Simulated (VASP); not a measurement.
# CaO (Lime): what each functional gives, and what it costs, part 3 of 5

How does the gap of CaO (Lime) depend on the functional? Left out of this account: 1 further run (bands with local mBJ: VASP's path bands are not those of the converged potential at this level). LASPH is on for some levels and off for others; the table marks which. The start is a cell from a database of measured crystal structures.

VASP 6.6.1, plane waves and PAW; the level of theory is named at each step.

So far, least gap on mesh and path (eV): step 2 (bands, level LDA) 3.46; step 3 (bands, level PBE) 3.63; step 4 (bands, level r2SCAN) 4.19; step 5 (bands, level TB-mBJ) 5.26; step 6 (bands, level SCAN) 4.16.

## 8. Bands with HSE06

This step: HSE06; plane waves and PAW (Ca_sv, O) (VASP 6.6.1).

HSE06 mixes in a quarter of exact exchange at short range, at far higher cost; in semiconductors this cures much of the gap error, while metals seldom gain.

File INCAR:

```
SYSTEM = CaO
PREC = Accurate
ENCUT = 520
EDIFF = 1E-06
NELM = 100
ISMEAR = 0
SIGMA = 0.02
LREAL = .FALSE.
ALGO = Normal
LHFCALC = .TRUE.
AEXX = 0.25
GGA = PE
HFSCREEN = 0.2
LASPH = .TRUE.
NBANDS = 14
PRECFOCK = Fast
LORBIT = 11
LWAVE = .FALSE.
LCHARG = .FALSE.
KPAR = 4
```

File POSCAR:

```
CaO
1.0
    0.0000000000      2.4065000000      2.4065000000
    2.4065000000      0.0000000000      2.4065000000
    2.4065000000      2.4065000000      0.0000000000
Ca O
1 1
Direct
    0.0000000000      0.0000000000      0.0000000000
    0.5000000000      0.5000000000      0.5000000000
```

File KPOINTS:

```
Automatic mesh
0
Gamma
5 5 5
0 0 0
```

File KPOINTS_OPT:

```
Line mode
6
Line-mode
Reciprocal
  0.00000000   0.00000000   0.00000000 GAMMA
  0.50000000   0.00000000   0.50000000 X

  0.50000000   0.00000000   0.50000000 X
  0.50000000   0.25000000   0.75000000 W

  0.50000000   0.25000000   0.75000000 W
  0.37500000   0.37500000   0.75000000 K

  0.37500000   0.37500000   0.75000000 K
  0.00000000   0.00000000   0.00000000 GAMMA

  0.00000000   0.00000000   0.00000000 GAMMA
  0.50000000   0.50000000   0.50000000 L

  0.50000000   0.50000000   0.50000000 L
  0.62500000   0.25000000   0.62500000 U

  0.62500000   0.25000000   0.62500000 U
  0.50000000   0.25000000   0.75000000 W

  0.50000000   0.25000000   0.75000000 W
  0.50000000   0.50000000   0.50000000 L

  0.50000000   0.50000000   0.50000000 L
  0.37500000   0.37500000   0.75000000 K

  0.62500000   0.25000000   0.62500000 U
  0.50000000   0.00000000   0.50000000 X
```

The projector-augmented-wave data sets are Ca_sv and O (PBE family, release 64).

The run starts from files that an earlier step left in the folder.

Launch:

```sh
$ mpirun -np 4 vasp_std
```

Numbers of over 12 decimals in the logs are rounded to 6 here.

Log:

```text
[banner, memory and clock lines left out]
running    4 mpi-ranks, on    1 nodes
[...]
LDA part: xc-table for (Slater+PW92), standard interpolation
 found WAVECAR, reading the header
 POSCAR, INCAR and KPOINTS ok, starting setup
[...]
reading WAVECAR
 the WAVECAR file was read successfully
 initial charge from wavefunction
 entering main loop
       N       E                     dE             d eps       ncg     rms          rms(c)
DAV:   1    -0.149066637565E+02   -0.14907E+02   -0.23134E-01   280   0.605E+00    0.562E-01
DAV:   2    -0.149004780263E+02    0.61857E-02   -0.32682E-02   316   0.205E+00    0.301E-01
DAV:   3    -0.148999955021E+02    0.48252E-03   -0.41346E-03   310   0.706E-01    0.246E-01
DAV:   4    -0.148993518041E+02    0.64370E-03   -0.73267E-04   340   0.265E-01    0.123E-01
[...]
DAV:   8    -0.148991178700E+02    0.40852E-05   -0.31101E-06   330   0.188E-02    0.126E-02
DAV:   9    -0.148991167818E+02    0.10883E-05   -0.10279E-06   170   0.103E-02    0.704E-03
DAV:  10    -0.148991166303E+02    0.15144E-06   -0.40743E-07   146   0.663E-03
   1 F= -.14899117E+02 E0= -.14899117E+02  d E =-.106355E-37
 Start KPOINTS_OPT (optional k-point list driver)
k-point batch [1-10\60]
       N       E                     dE             ncg
DAV:   1    -0.681145394473E+03   -0.53000E+04      280
DAV:   2    -0.207923012193E+04   -0.13981E+04      334
DAV:   3    -0.216152073147E+04   -0.82291E+02      310
DAV:   4    -0.216443740780E+04   -0.29167E+01      444
DAV:   5    -0.216449627986E+04   -0.58872E-01      364
DAV:   6    -0.216449766926E+04   -0.13894E-02      428
DAV:   7    -0.216449772771E+04   -0.58448E-04      330
DAV:   8    -0.216449772850E+04   -0.79711E-06      270
[...]
k-point batch [51-60\60]
       N       E                     dE             ncg
DAV:   1    -0.713081391618E+03   -0.74570E+04      280
DAV:   2    -0.210665937936E+04   -0.13936E+04      304
DAV:   3    -0.218863007583E+04   -0.81971E+02      346
DAV:   4    -0.219149534653E+04   -0.28653E+01      440
DAV:   5    -0.219156562168E+04   -0.70275E-01      396
DAV:   6    -0.219156737774E+04   -0.17561E-02      470
DAV:   7    -0.219156745694E+04   -0.79200E-04      410
DAV:   8    -0.219156745812E+04   -0.11834E-05      354
DAV:   9    -0.219156745819E+04   -0.68940E-07      296
```

Wall time 4 min (4 MPI ranks of Intel Xeon Platinum 8488C (Sapphire Rapids), shared host); peak memory 0.98 GiB.

OUTCAR, selected parts (step 8):

```text
 POSITION                                       TOTAL-FORCE (eV/Angst)
 -----------------------------------------------------------------------------------
      0.00000      0.00000      0.00000         0.000000      0.000000      0.000000
      2.40650      2.40650      2.40650         0.000000      0.000000      0.000000
 -----------------------------------------------------------------------------------
    total drift:                               -0.000000     -0.000000      0.000000

  FREE ENERGIE OF THE ION-ELECTRON SYSTEM (eV)
  ---------------------------------------------------
  free  energy   TOTEN  =       -14.8991166303 eV

  energy  without entropy=      -14.8991166303  energy(sigma->0) =      -14.89911663

[... 1 part as in an earlier step ...]

[... 2 further parts left out ...]
[key lines of the parts left out:]
E-fermi :   1.4335
```

The k-mesh is coarse for exact exchange; levels may shift by about 0.1 eV on a finer one.

Electronic bands along the path, in eV, zero at the valence-band top; v1 is the highest filled band, c1 the lowest empty one:

```
    point     v3     v2     v1    c1     c2     c3     c4
        Γ   0.00   0.00   0.00  6.21   8.20   8.20   8.20
        X  -1.45  -0.42  -0.42  5.32  10.13  11.14  11.93
        W  -1.37  -1.15  -1.15  8.20   8.20  10.56  11.94
        K  -1.43  -1.33  -0.84  6.91  10.05  10.73  11.37
        Γ   0.00   0.00   0.00  6.21   8.20   8.20   8.20
        L  -2.81  -1.25  -1.25  9.04  10.05  10.60  10.60
        U  -1.43  -1.33  -0.84  6.91  10.05  10.73  11.37
        W  -1.37  -1.15  -1.15  8.20   8.20  10.56  11.94
        L  -2.81  -1.25  -1.25  9.04  10.05  10.60  10.60
        K  -1.43  -1.33  -0.84  6.91  10.05  10.73  11.37
jump to U  -1.43  -1.33  -0.84  6.91  10.05  10.73  11.37
        X  -1.45  -0.42  -0.42  5.32  10.13  11.14  11.93
```

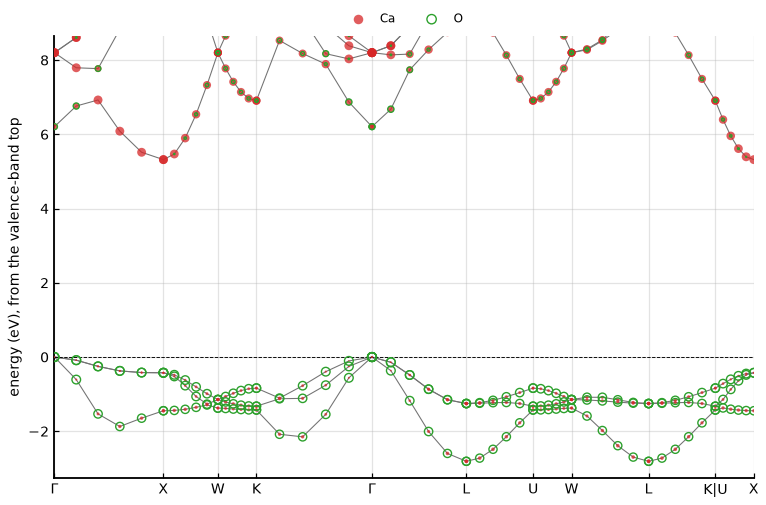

Electronic bands along the path; dots are coloured as in the legend, and their area grows with the weight.

The gap is 5.32 eV, indirect, from Γ to X. Against LDA that is +1.86 eV; this run took 19 times the core time, on fewer points of the path.

## 9. Dielectric constant for the exchange share

This step: PBE; plane waves and PAW (Ca_sv, O) (VASP 6.6.1).

The share of exact exchange of the next level is the inverse of the dielectric constant, which this PBE response run supplies.

File INCAR:

```
SYSTEM = CaO
PREC = Accurate
ENCUT = 520
EDIFF = 1E-08
NELM = 100
ISMEAR = 0
SIGMA = 0.01
LREAL = .FALSE.
ALGO = Normal
GGA = PE
NBANDS = 14
LORBIT = 11
LWAVE = .FALSE.
LCHARG = .FALSE.
KPAR = 4
LEPSILON = .TRUE.
```

POSCAR is that of step 8.

File KPOINTS:

```
Automatic mesh
0
Gamma
9 9 9
0 0 0
```

Launch:

```sh
$ mpirun -np 4 vasp_std
```

Log:

```text
[... set-up lines as in an earlier step ...]
 entering main loop
       N       E                     dE             d eps       ncg     rms          rms(c)
DAV:   1     0.125541096532E+03    0.12554E+03   -0.85487E+03   988   0.116E+03
DAV:   2    -0.880784519914E+01   -0.13435E+03   -0.12538E+03  1254   0.301E+02
DAV:   3    -0.143309837977E+02   -0.55231E+01   -0.54868E+01  1100   0.642E+01
DAV:   4    -0.145128165707E+02   -0.18183E+00   -0.18165E+00  1450   0.991E+00
DAV:   5    -0.145141195064E+02   -0.13029E-02   -0.13029E-02  1108   0.981E-01    0.857E+00
DAV:   6    -0.128636833486E+02    0.16504E+01   -0.58408E+00  1028   0.236E+01    0.363E+00
DAV:   7    -0.128047946949E+02    0.58889E-01   -0.54338E-01  1212   0.734E+00    0.178E+00
DAV:   8    -0.128025631888E+02    0.22315E-02   -0.73107E-02  1124   0.293E+00    0.336E-01
DAV:   9    -0.128018989754E+02    0.66421E-03   -0.81207E-03  1200   0.661E-01    0.121E-01
DAV:  10    -0.128026503625E+02   -0.75139E-03   -0.10802E-03  1046   0.358E-01    0.641E-02
DAV:  11    -0.128025958549E+02    0.54508E-04   -0.12273E-04  1350   0.130E-01    0.595E-03
DAV:  12    -0.128025967434E+02   -0.88856E-06   -0.14653E-05  1024   0.343E-02    0.532E-03
DAV:  13    -0.128025963668E+02    0.37659E-06   -0.14736E-06  1280   0.115E-02    0.471E-04
DAV:  14    -0.128025964174E+02   -0.50524E-07   -0.68475E-08  1120   0.280E-03    0.248E-04
DAV:  15    -0.128025964334E+02   -0.16087E-07   -0.49867E-09   584   0.926E-04    0.143E-04
DAV:  16    -0.128025964236E+02    0.98769E-08   -0.13964E-09   490   0.420E-04
   1 F= -.12802596E+02 E0= -.12802596E+02  d E =-.193420E-24
 Linear response reoptimize wavefunctions to high precision
DAV:   1    -0.128025964253E+02   -0.17264E-08   -0.23473E-10   502   0.130E-04
DAV:   2    -0.128025964253E+02   -0.22737E-10   -0.73239E-11   490   0.594E-05
 Linear response G [H, r] |phi>, progress :
  Direction:   1
       N       E                     dE             d eps       ncg     rms
RMM:   1    -0.556189850468E+02   -0.55619E+02    0.57940E+02  1767   0.159E+02
RMM:   2    -0.571055557605E+02   -0.14866E+01   -0.95881E+00  1613   0.278E+01
RMM:   3    -0.579154414411E+02   -0.80989E+00   -0.52426E+00  2042   0.871E+00
RMM:   4    -0.580754916266E+02   -0.16005E+00   -0.11867E+00  2292   0.325E+00
RMM:   5    -0.581154452622E+02   -0.39954E-01   -0.25928E-01  2295   0.134E+00
RMM:   6    -0.581225438077E+02   -0.70985E-02   -0.56220E-02  2345   0.611E-01
RMM:   7    -0.581240216821E+02   -0.14779E-02   -0.10776E-02  2334   0.267E-01
RMM:   8    -0.581243622657E+02   -0.34058E-03   -0.13940E-02  2284   0.124E-01
RMM:   9    -0.581244336639E+02   -0.71398E-04   -0.12577E-03  2280   0.572E-02
RMM:  10    -0.581244516817E+02   -0.18018E-04   -0.67119E-04  2212   0.274E-02
RMM:  11    -0.581244549101E+02   -0.32283E-05    0.25236E-04  2189   0.137E-02
RMM:  12    -0.581244567414E+02   -0.18313E-05   -0.52329E-05  2099   0.710E-03
RMM:  13    -0.581244566590E+02    0.82383E-07    0.51937E-05  2043   0.363E-03
RMM:  14    -0.581244569202E+02   -0.26120E-06    0.55480E-05  1979   0.194E-03
RMM:  15    -0.581244570501E+02   -0.12985E-06    0.10469E-04  1835   0.103E-03
RMM:  16    -0.581244571592E+02   -0.10915E-06    0.22223E-05  1722   0.576E-04
RMM:  17    -0.581244571750E+02   -0.15808E-07    0.19673E-05  1526   0.335E-04
RMM:  18    -0.581244571866E+02   -0.11597E-07    0.86282E-06  1369   0.217E-04
RMM:  19    -0.581244571924E+02   -0.57176E-08    0.14873E-06  1241   0.148E-04
RMM:  20    -0.581244572000E+02   -0.76472E-08    0.18297E-06  1170   0.112E-04
RMM:  21    -0.581244572017E+02   -0.16655E-08    0.26120E-06  1119   0.901E-05
RMM:  22    -0.581244572011E+02    0.55886E-09    0.21252E-06  1059   0.774E-05
RMM:  23    -0.581244572014E+02   -0.33853E-09    0.22723E-06  1022   0.694E-05
RMM:  24    -0.581244572027E+02   -0.12203E-08    0.16119E-06   991   0.643E-05
RMM:  25    -0.581244572039E+02   -0.12309E-08    0.77825E-07   937   0.607E-05
RMM:  26    -0.581244572040E+02   -0.14011E-09    0.13485E-07   910   0.587E-05
RMM:  27    -0.581244572041E+02   -0.39947E-10    0.50434E-08   875   0.574E-05
 Linear response G [H, r] |phi>, progress :
  Direction:   2
       N       E                     dE             d eps       ncg     rms
RMM:   1    -0.525856360490E+02   -0.52586E+02    0.58179E+02  1743   0.158E+02
RMM:   2    -0.526786713527E+02   -0.93035E-01   -0.81426E+00  1611   0.274E+01
RMM:   3    -0.531102537671E+02   -0.43158E+00   -0.25748E+00  2057   0.801E+00
RMM:   4    -0.532082653596E+02   -0.98012E-01   -0.60243E-01  2321   0.281E+00
RMM:   5    -0.532330904743E+02   -0.24825E-01   -0.13062E-01  2337   0.114E+00
RMM:   6    -0.532374693112E+02   -0.43788E-02   -0.31491E-02  2384   0.530E-01
RMM:   7    -0.532386625554E+02   -0.11932E-02   -0.72811E-03  2375   0.237E-01
RMM:   8    -0.532389062332E+02   -0.24368E-03   -0.16097E-03  2335   0.114E-01
RMM:   9    -0.532389750259E+02   -0.68793E-04   -0.73410E-04  2333   0.529E-02
RMM:  10    -0.532389895567E+02   -0.14531E-04   -0.15640E-05  2282   0.262E-02
RMM:  11    -0.532389937766E+02   -0.42199E-05    0.43237E-04  2273   0.130E-02
RMM:  12    -0.532389952851E+02   -0.15085E-05    0.19856E-04  2195   0.684E-03
RMM:  13    -0.532389955330E+02   -0.24785E-06   -0.13667E-04  2128   0.355E-03
RMM:  14    -0.532389956592E+02   -0.12626E-06   -0.20492E-05  2038   0.189E-03
RMM:  15    -0.532389957000E+02   -0.40773E-07   -0.37800E-05  1922   0.102E-03
RMM:  16    -0.532389957001E+02   -0.64489E-10   -0.23368E-05  1771   0.609E-04
RMM:  17    -0.532389957153E+02   -0.15242E-07   -0.14783E-05  1625   0.372E-04
RMM:  18    -0.532389957354E+02   -0.20129E-07   -0.14591E-05  1451   0.248E-04
RMM:  19    -0.532389957372E+02   -0.17994E-08   -0.71687E-06  1334   0.178E-04
RMM:  20    -0.532389957361E+02    0.11164E-08   -0.70941E-06  1252   0.141E-04
RMM:  21    -0.532389957513E+02   -0.15137E-07   -0.44315E-06  1175   0.120E-04
RMM:  22    -0.532389957502E+02    0.10367E-08   -0.44020E-06  1141   0.109E-04
RMM:  23    -0.532389957512E+02   -0.95363E-09   -0.15466E-06  1087   0.103E-04
RMM:  24    -0.532389957510E+02    0.19018E-09   -0.15266E-06  1012   0.993E-05
RMM:  25    -0.532389957513E+02   -0.33235E-09   -0.99262E-07   958   0.976E-05
RMM:  26    -0.532389957511E+02    0.17087E-09   -0.98750E-07   920   0.969E-05
 Linear response G [H, r] |phi>, progress :
  Direction:   3
       N       E                     dE             d eps       ncg     rms
RMM:   1    -0.525290587561E+02   -0.52529E+02    0.62194E+02  1679   0.158E+02
RMM:   2    -0.524344860245E+02    0.94573E-01   -0.10802E+01  1626   0.261E+01
[...]
RMM:   9    -0.212277141698E+00   -0.12846E-06   -0.49125E-06  2218   0.251E-03
RMM:  10    -0.212277183044E+00   -0.41346E-07   -0.45077E-06  2173   0.117E-03
RMM:  11    -0.212277193499E+00   -0.10456E-07   -0.32569E-06  2032   0.579E-04
RMM:  12    -0.212277196198E+00   -0.26987E-08   -0.22227E-06  1911   0.286E-04
RMM:  13    -0.212277196780E+00   -0.58165E-09   -0.91114E-07  1744   0.159E-04
RMM:  14    -0.212277193797E+00    0.29825E-08   -0.58516E-07  1533   0.898E-05
RMM:  15    -0.212277193901E+00   -0.10344E-09   -0.19778E-07  1289   0.616E-05
RMM:  16    -0.212277193916E+00   -0.15843E-10   -0.14387E-07  1132   0.512E-05
RMM:  17    -0.212277193919E+00   -0.29345E-11   -0.64341E-08  1053   0.468E-05
 change of polarisation eV/A/(eV/A) component  2 :     0.076     0.425    -0.031
 dielectric tensor                  component  2 :     0.497     3.756    -0.202
 Linear response to external field (no local field effect), progress :
  Direction:   3
       N       E                     dE             d eps       ncg     rms          rms(c)
RMM:   1    -0.165335907238E+00   -0.16534E+00   -0.32962E-01  2101   0.403E+00
RMM:   2    -0.172293720355E+00   -0.69578E-02   -0.35305E-02  1804   0.901E-01
RMM:   3    -0.174266023052E+00   -0.19723E-02   -0.85921E-03  2066   0.334E-01
RMM:   4    -0.174765086067E+00   -0.49906E-03   -0.14830E-03  2162   0.121E-01
RMM:   5    -0.174830659085E+00   -0.65573E-04   -0.26634E-04  2157   0.515E-02
RMM:   6    -0.174847008435E+00   -0.16349E-04   -0.55350E-05  2129   0.218E-02
RMM:   7    -0.174849376560E+00   -0.23681E-05   -0.97733E-06  2017   0.967E-03
RMM:   8    -0.174849932068E+00   -0.55551E-06   -0.27343E-06  1921   0.418E-03
RMM:   9    -0.174850019095E+00   -0.87026E-07   -0.64548E-06  1863   0.197E-03
RMM:  10    -0.174850039534E+00   -0.20439E-07   -0.33130E-06  1772   0.887E-04
RMM:  11    -0.174850043692E+00   -0.41585E-08   -0.26755E-06  1634   0.440E-04
RMM:  12    -0.174850044789E+00   -0.10965E-08   -0.51754E-07  1508   0.210E-04
RMM:  13    -0.174850044633E+00    0.15624E-09   -0.57521E-07  1380   0.115E-04
RMM:  14    -0.174850044052E+00    0.58086E-09   -0.10334E-07  1181   0.672E-05
RMM:  15    -0.174850043037E+00    0.10152E-08   -0.80477E-08   991   0.491E-05
 change of polarisation eV/A/(eV/A) component  3 :     0.025    -0.031     0.350
 dielectric tensor                  component  3 :     0.164    -0.202     3.270
 Linear response to external field, progress :
  Direction:   1
       N       E                     dE             d eps       ncg     rms          rms(c)
RMM:   1    -0.210489989379E+00   -0.21049E+00   -0.59181E-01  4559   0.415E+00
RMM:   2    -0.221592839591E+00   -0.11103E-01   -0.38073E-02  3892   0.950E-01    0.752E-01
RMM:   3    -0.217853584424E+00    0.37393E-02   -0.15285E-02  3868   0.869E-01    0.399E-01
RMM:   4    -0.227578692963E+00   -0.97251E-02   -0.72741E-03  4167   0.709E-01    0.118E-01
RMM:   5    -0.234036402099E+00   -0.64577E-02   -0.28877E-03  4504   0.320E-01    0.285E-02
RMM:   6    -0.234942809358E+00   -0.90641E-03   -0.67373E-04  4809   0.128E-01    0.152E-02
RMM:   7    -0.235335396546E+00   -0.39259E-03   -0.14012E-04  4745   0.552E-02    0.577E-03
RMM:   8    -0.235363020855E+00   -0.27624E-04   -0.34660E-05  4836   0.252E-02    0.185E-03
RMM:   9    -0.235372519929E+00   -0.94991E-05   -0.11169E-05  4978   0.116E-02    0.151E-03
RMM:  10    -0.235397318568E+00   -0.24799E-04   -0.94411E-06  4694   0.673E-03    0.274E-03
RMM:  11    -0.235369493709E+00    0.27825E-04   -0.62873E-06  4616   0.385E-03    0.655E-04
RMM:  12    -0.235370932372E+00   -0.14387E-05   -0.34909E-06  4783   0.166E-03    0.342E-04
RMM:  13    -0.235373554418E+00   -0.26220E-05   -0.30266E-06  4815   0.824E-04    0.429E-05
RMM:  14    -0.235372676421E+00    0.87800E-06   -0.10850E-06  4488   0.371E-04    0.580E-05
RMM:  15    -0.235372989051E+00   -0.31263E-06   -0.59268E-07  4025   0.186E-04    0.198E-05
RMM:  16    -0.235373010731E+00   -0.21681E-07   -0.20692E-07  3389   0.101E-04    0.167E-05
RMM:  17    -0.235373098218E+00   -0.87487E-07   -0.47286E-08  3097   0.714E-05    0.112E-05
RMM:  18    -0.235373032098E+00    0.66120E-07    0.44979E-09  2349   0.504E-05    0.193E-06
 change of polarisation eV/A/(eV/A) component  1 :     0.429     0.047     0.016
 dielectric tensor                  component  1 :     3.786     0.305     0.101
 Linear response to external field, progress :
  Direction:   2
       N       E                     dE             d eps       ncg     rms          rms(c)
RMM:   1    -0.210519328294E+00   -0.21052E+00   -0.59210E-01  4577   0.416E+00
RMM:   2    -0.221693233555E+00   -0.11174E-01   -0.39198E-02  3916   0.957E-01    0.752E-01
RMM:   3    -0.217860339321E+00    0.38329E-02   -0.15297E-02  3886   0.871E-01    0.399E-01
RMM:   4    -0.227576183039E+00   -0.97158E-02   -0.72670E-03  4187   0.710E-01    0.118E-01
RMM:   5    -0.234034065116E+00   -0.64579E-02   -0.28944E-03  4544   0.321E-01    0.286E-02
RMM:   6    -0.234931375869E+00   -0.89731E-03   -0.67602E-04  4844   0.129E-01    0.155E-02
RMM:   7    -0.235330476637E+00   -0.39910E-03   -0.14034E-04  4785   0.556E-02    0.617E-03
RMM:   8    -0.235360836138E+00   -0.30360E-04   -0.34787E-05  4895   0.255E-02    0.274E-03
RMM:   9    -0.235374864557E+00   -0.14028E-04   -0.17805E-05  4987   0.119E-02    0.122E-03
RMM:  10    -0.235387642279E+00   -0.12778E-04   -0.15599E-05  4804   0.646E-03    0.174E-03
RMM:  11    -0.235369696263E+00    0.17946E-04   -0.10903E-05  4741   0.345E-03    0.607E-04
RMM:  12    -0.235371179725E+00   -0.14835E-05   -0.65938E-06  4897   0.157E-03    0.374E-04
RMM:  13    -0.235372187351E+00   -0.10076E-05   -0.42189E-06  4915   0.766E-04    0.267E-04
RMM:  14    -0.235373108564E+00   -0.92121E-06   -0.19936E-06  4684   0.498E-04    0.974E-05
RMM:  15    -0.235373188160E+00   -0.79596E-07   -0.13396E-06  4485   0.234E-04    0.415E-05
RMM:  16    -0.235373023862E+00    0.16430E-06   -0.62035E-07  3664   0.117E-04    0.118E-05
RMM:  17    -0.235373019584E+00    0.42777E-08   -0.43460E-07  2939   0.687E-05    0.980E-06
 change of polarisation eV/A/(eV/A) component  2 :     0.037     0.429    -0.003
 dielectric tensor                  component  2 :     0.240     3.786    -0.016
 Linear response to external field, progress :
  Direction:   3
       N       E                     dE             d eps       ncg     rms          rms(c)
RMM:   1    -0.210520735341E+00   -0.21052E+00   -0.59212E-01  4578   0.416E+00
RMM:   2    -0.221692770772E+00   -0.11172E-01   -0.39201E-02  3914   0.957E-01    0.752E-01
RMM:   3    -0.217860165079E+00    0.38326E-02   -0.15294E-02  3888   0.871E-01    0.399E-01
RMM:   4    -0.227576094232E+00   -0.97159E-02   -0.72655E-03  4188   0.710E-01    0.118E-01
RMM:   5    -0.234034314246E+00   -0.64582E-02   -0.28945E-03  4544   0.321E-01    0.286E-02
RMM:   6    -0.234931459788E+00   -0.89715E-03   -0.67596E-04  4843   0.129E-01    0.155E-02
RMM:   7    -0.235330442392E+00   -0.39898E-03   -0.14045E-04  4786   0.556E-02    0.617E-03
RMM:   8    -0.235360768083E+00   -0.30326E-04   -0.26848E-05  4891   0.255E-02    0.274E-03
RMM:   9    -0.235374907040E+00   -0.14139E-04   -0.19131E-05  4987   0.120E-02    0.122E-03
RMM:  10    -0.235387080264E+00   -0.12173E-04   -0.12839E-05  4815   0.648E-03    0.171E-03
RMM:  11    -0.235369637297E+00    0.17443E-04   -0.77113E-06  4741   0.343E-03    0.604E-04
RMM:  12    -0.235371198465E+00   -0.15612E-05   -0.38725E-06  4884   0.157E-03    0.355E-04
RMM:  13    -0.235372517729E+00   -0.13193E-05   -0.30284E-06  4917   0.776E-04    0.198E-04
RMM:  14    -0.235373069554E+00   -0.55182E-06   -0.11061E-06  4738   0.445E-04    0.486E-05
RMM:  15    -0.235373145447E+00   -0.75893E-07   -0.78550E-07  4438   0.219E-04    0.251E-05
RMM:  16    -0.235373000600E+00    0.14485E-06   -0.26453E-07  3461   0.108E-04    0.123E-05
RMM:  17    -0.235373014515E+00   -0.13915E-07   -0.12555E-07  2871   0.677E-05    0.930E-06
 change of polarisation eV/A/(eV/A) component  3 :     0.005     0.029     0.429
 dielectric tensor                  component  3 :     0.032     0.191     3.786
 Born effective charges drift removed
```

It took 76 s on 4 MPI ranks; peak memory 0.89 GiB.

[end of part 3 of 5]

[Lines on the potential files, build, host, timing and source positions are cut from VASP's logs without a mark.]

[Logs are printed without paths, hosts, clocks, repeated set-up lines and the standing remarks that a program may print on its own settings, such as how far it seeks lower states.]

[Hosts, paths, dates, database ids (printed as entryN), source tags and the programs' standing remarks are cut or masked in the printed files.]

[A measured line is paired with the nearest computed mode of its activity, which favours agreement.]

[In band tables of VASP the shares of atoms and orbitals are scaled to a sum of 1 inside the atoms' spheres.]
